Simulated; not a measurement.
# F₂H₂Se₂Ti (SMILES [F][Ti]([F])([SeH])[SeH]): what the fields show

```xyz
7

F    -1.4155   -2.4247    1.0003
F    -3.6723   -0.7771    0.1169
Se   -0.9677   -0.4017   -1.7316
Se   -1.2313    0.7083    2.0115
Ti   -1.9755   -0.9107    0.3937
H     0.3485   -0.7083   -1.1393
H    -1.9432    1.7481    1.2441
```

Geometry: PBE0-D4/def2-SVP.

Theory: isolated molecule in a Gaussian basis; Kohn-Sham density functional theory, functional PBE0.

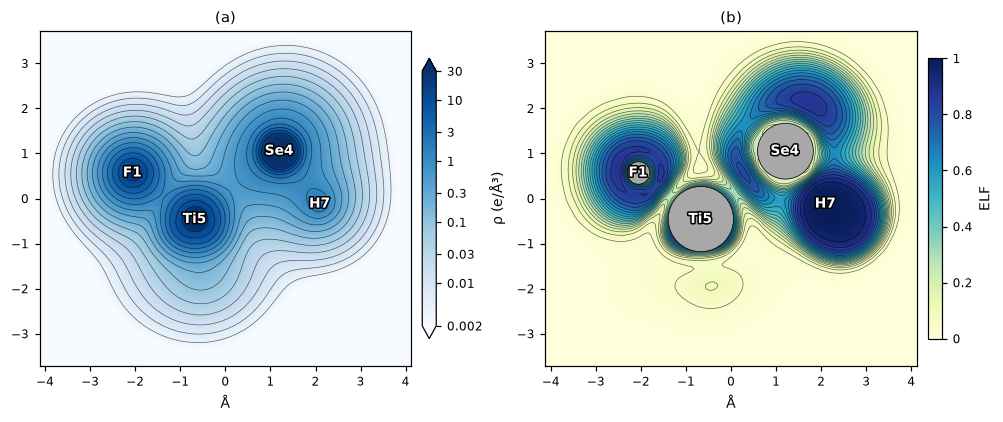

Figure 1. (a) total electron density; (b) electron localisation function on the plane of atoms Ti5, Se4 and H7. Grey discs cover the atomic cores in the ELF map.

Q: What does the map show?

A: The section cuts through F, Se, Ti and H sites. Ti–F (1.72 Å): ρ is about 1.2 e/Å³ halfway; the ELF peaks at about 0.85 in the valence shell of F, 0.5 Å from its nucleus, and drops to about 0.25 between the two atoms. Ti–Se (2.41 Å): ρ is about 0.6 e/Å³ halfway; the ELF peaks at about 0.80 in the valence shell of Se, 1.1 Å from its nucleus, and is about 0.70 at the midpoint. Se–H (1.48 Å): the density is about 1.3 e/Å³ at the midpoint; the ELF climbs to about 1 towards the hydrogen, as it does in any bond to H.

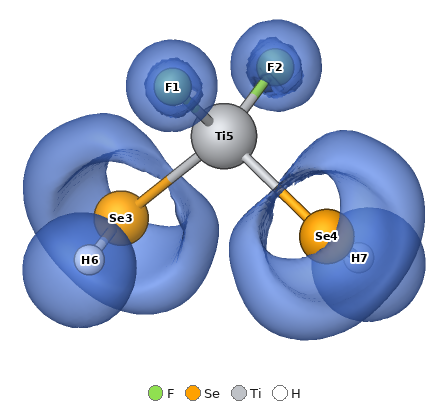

Figure 2. Isosurface of the electron localisation function at 0.8 (blue), seen across its widest extent. Only the valence region is drawn (cores and ρ < 0.01 e/Å³ removed).

Q: Identify the bonds, lone pairs and shells in this picture.

A: The ELF exceeds this value in two regions around hydrogen nuclei, two regions wrapped around F (the valence shell of each) and two regions wrapped around Se (the valence shell of each).

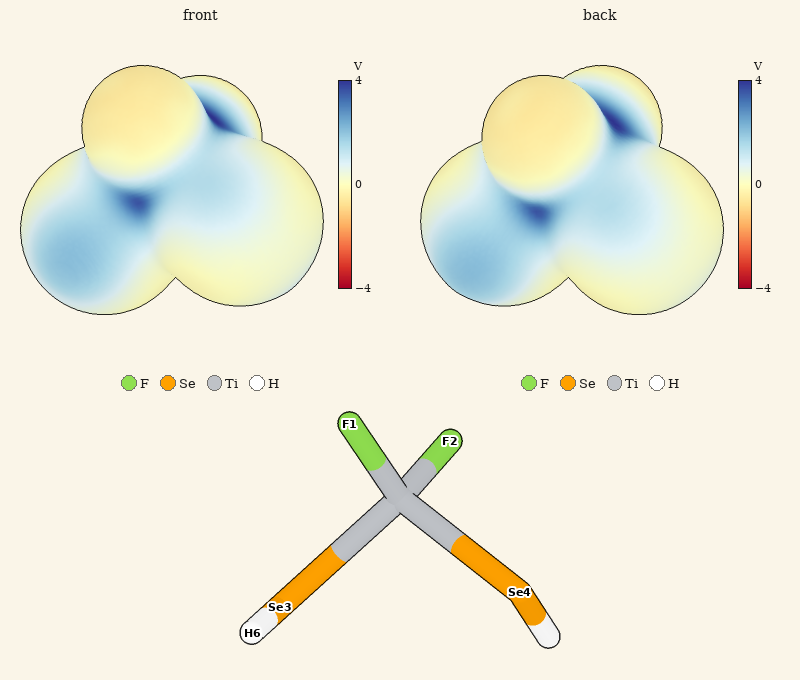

Figure 3. The electrostatic potential painted on the density surface at 0.004 e/bohr³, seen from the front and from behind; red is negative and blue positive. The bare structure is drawn below in the same view.

Q: Describe the electrostatic potential map.

A: The most negative region (about −0.6 V) lies over F1 and F2, the most positive (about +3.8 V) over Ti5.

Q: What dipole moment does the calculation give?

A: Its dipole moment is 0.86 D.

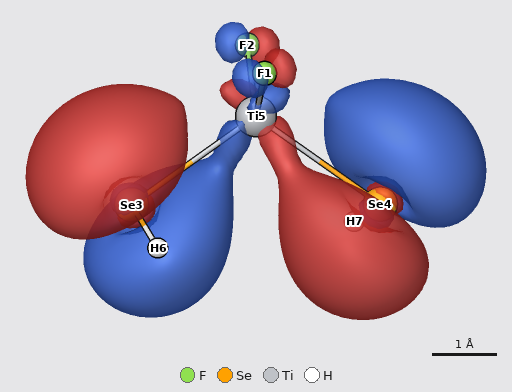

Figure 4. The HOMO at ±0.08 Å⁻³ᐟ² (blue and red are the two phases), seen at a tilt.

Q: What is the character of this orbital?

A: It lies mainly on Se3 (about 45 %), Se4 (about 45 %) and Ti5 (about 10 %). Its energy is −7.34 eV.

Time and hardware: the run behind this (7 atoms in its input) took 22 s of wall time on 2 threads of Arm Neoverse V1. Launch command: `dft run input.yaml --threads 2 --pin off --max-ram 6090MiB --events-out events.jsonl --progress --plain --runs-dir runs`. The host was shared with other jobs. The program was a development build.
